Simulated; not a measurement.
```yaml
crystal:
  lattice:
    - [7.04412, 0.00000, 0.00000]
    - [0.00000, 9.13128, 0.00000]
    - [0.00000, 0.00000, 3.22720]
  atoms:
    - { symbol: Tl, position: [0.00000, 0.50000, 0.00000] }
    - { symbol: Tl, position: [0.50000, 0.00000, 0.00000] }
    - { symbol: B, position: [0.25000, 0.25000, 0.50000] }
    - { symbol: B, position: [0.75000, 0.75000, 0.50000] }
    - { symbol: B, position: [0.25000, 0.75000, 0.50000] }
    - { symbol: B, position: [0.75000, 0.25000, 0.50000] }
    - { symbol: B, position: [0.00000, 0.00000, 0.00000] }
    - { symbol: B, position: [0.50000, 0.50000, 0.00000] }
    - { symbol: P, position: [0.00000, 0.78166, 0.00000] }
    - { symbol: P, position: [0.50000, 0.28166, 0.00000] }
    - { symbol: P, position: [0.29526, 0.50000, 0.50000] }
    - { symbol: P, position: [0.79526, 0.00000, 0.50000] }
    - { symbol: P, position: [0.20474, 0.00000, 0.50000] }
    - { symbol: P, position: [0.70474, 0.50000, 0.50000] }
    - { symbol: P, position: [0.00000, 0.21834, 0.00000] }
    - { symbol: P, position: [0.50000, 0.71834, 0.00000] }
```

Space group Cmmm; a cell that goes back to a database of computed crystals (as listed there, or changed since), not necessarily the ambient phase; started from the CaCd3O4-65 prototype, which need not be the ambient phase.

Computed with DFT, PBEsol, plane waves, PAW.

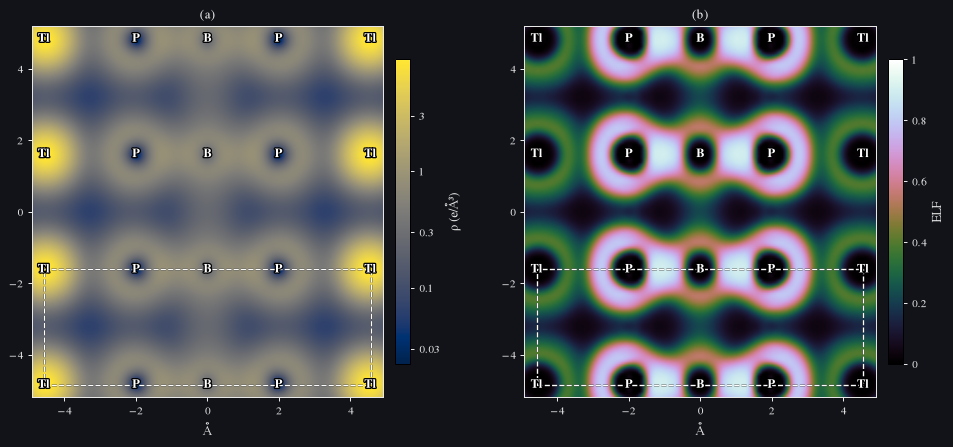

TlB₃P₄. (a) valence charge density (pseudo); (b) ELF on the (100) plane of the conventional cell.

In a PAW calculation such maps are meaningful between the atoms, not at the nuclei.

Interpret the plot.

Answer. Atoms in the plane: Tl, B and P. B–P (1.99 Å): the density is about 0.79 e/Å³ at the midpoint; the ELF peaks at about 0.90 between the atoms. Tl–P (2.57 Å): the density is about 0.43 e/Å³ at the midpoint; the ELF peaks at about 0.80 in the valence shell of P, 0.8 Å from its nucleus, and drops to about 0.30 between the two atoms. Between the atoms the lowest density in this plane is 0.07 e/Å³.

Cost: the PBEsol relaxation behind this (8 atoms in its input) took 44 s of wall time on 4 threads of Arm Neoverse V1, with a peak memory of 0.58 GiB. The command was `dft run input.yaml --threads 4 --pin off --max-ram 4608MiB --backend cpu --events-out ev --progress --plain --runs-dir out`. The host was shared, and the program was a development build.
